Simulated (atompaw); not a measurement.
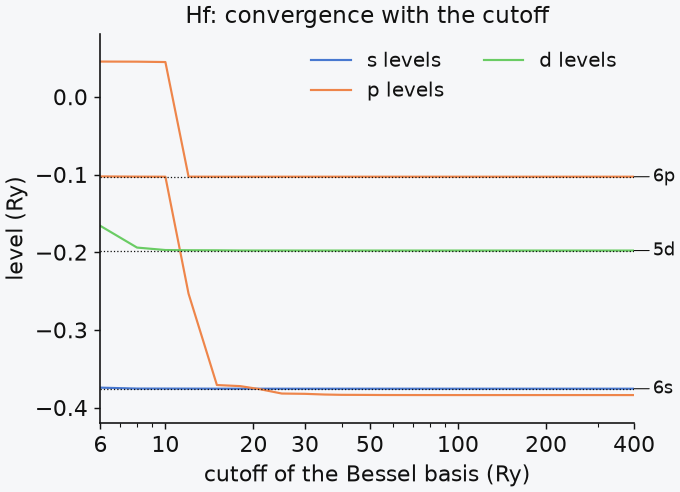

The pseudo-atom Hamiltonian at the reference potential is diagonalised in spherical Bessel functions (20 bohr box) up to the cutoff. Curves: the lowest levels of each channel that holds a bound state. Dotted lines: the all-electron valence levels.

Input of atompaw 4.2.0.5:

```
Hf 72
GGA-PBE scalarrelativistic loggrid 2001 logderivrange -2 5 176
6 6 5 4 0 0
6 1 0
5 2 2
0 0 0
c
c
c
c
c
v
c
c
c
c
v
c
c
v
c
2
3.00 2.35 2.30 1.60
y
0.1
n
y
2.55
n
y
1.25
n
custom polynom vanderbiltortho besselshape
bessel
2.65
3.00
3.00
3.00
3.00
1.85
```

Command:
```bash
atompaw < Hf.input > Hf.log
```

Functional and relativity: PBE, scalar-relativistic.

Question: Check the spectrum for spurious states.

Answer: Ghost state below the valence levels: p at -5.2 eV. A ghost is a curve that settles on no dotted line: a bound state with no counterpart among the valence levels. In Ry: p -0.38.

Question: Read the all-electron valence levels.

Answer: 6s: -0.38 Ry; 6p: -0.10 Ry; 5d: -0.20 Ry.

Question: Does the ghost need a high cutoff to show?

Answer: The lowest p curve lies clearly below the lowest valence level of its channel from about 12 Ry on and ends at -0.38 Ry.

Run time: the atompaw run behind this took 13 s of wall time on one thread (processor not recorded).
